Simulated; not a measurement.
CH3F3GeSi

```xyz
9

C     0.9141    2.5206   -0.0495
F    -1.0961    0.7180   -0.6313
F     0.4077    0.0473    1.3678
F    -1.3768    1.9046    1.6434
Ge    0.8258    2.1635   -2.0695
Si   -0.2662    1.3123    0.6434
H     1.6209    0.7779   -1.9161
H     1.9238    2.3258    0.3459
H     0.6112    3.5524    0.1821
```

Geometry: B3LYP-D3(BJ)/def2-SVP.

Theory: isolated molecule in a Gaussian basis; Kohn-Sham density functional theory, functional PBE0.

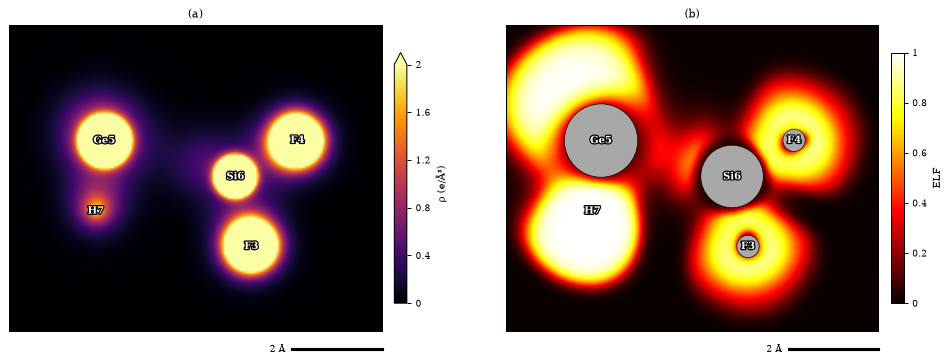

Figure 1. (a) electron density; (b) electron localisation function on the plane of atoms F3, Si6 and F4. Grey discs cover the atomic cores in the ELF map.

> Describe what can be read from this map.

Atoms in the plane: F, Ge, Si and H. Si–F (1.61 Å): ρ at the midpoint is about 1.1 e/Å³; the ELF peaks at about 0.85 in the valence shell of F, 0.6 Å from its nucleus, and is about 0.50 at the midpoint. Ge–H (1.60 Å): the density is about 0.91 e/Å³ at the midpoint; the ELF climbs to about 1 towards the hydrogen. The ELF also peaks beside F3 and F4, away from the bonds: lone-pair regions.

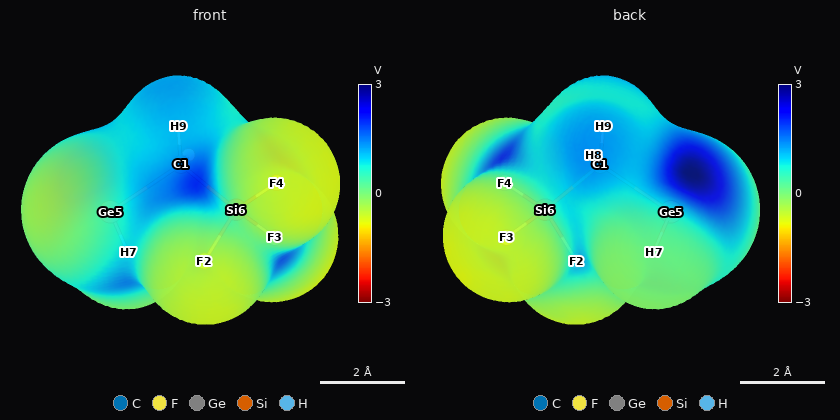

Figure 2. The molecular electrostatic potential painted on the density surface at 0.002 e/bohr³, seen from the front and from behind; the colour scale runs from red (negative) to blue (positive).

> Which sites attract a positive test charge, and which a negative one?

A positive charge is drawn to the negative regions and a negative charge to the positive ones. The most negative region (about −0.8 V) lies over F3 and F4, the most positive (about +2.8 V) over Ge5.

> What dipole moment does the calculation give?

Its dipole moment is 2.68 D.

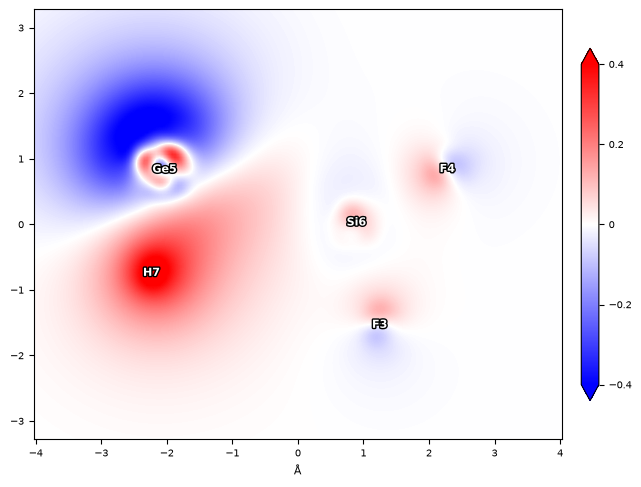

Figure 3. One frontier orbital on the plane of atoms F3, Si6 and F4 (values in Å⁻³ᐟ²; the overall sign is arbitrary).

> Which orbital is it: HOMO or LUMO?

The HOMO, at −7.09 eV. By Hirshfeld shares it lies mainly on Ge5 (about 70 %), H7 (about 15 %) and C1 (about 10 %).

Timing: the run behind this (9 atoms in its input) took 6 s on 2 threads of Intel Xeon 6975P-C (Granite Rapids). Command: `dft run input.yaml --threads 2 --pin off --max-ram 4350MiB --events-out events.jsonl --progress --plain --runs-dir runs`. The host was shared, so the time is rough. The program was a development build.
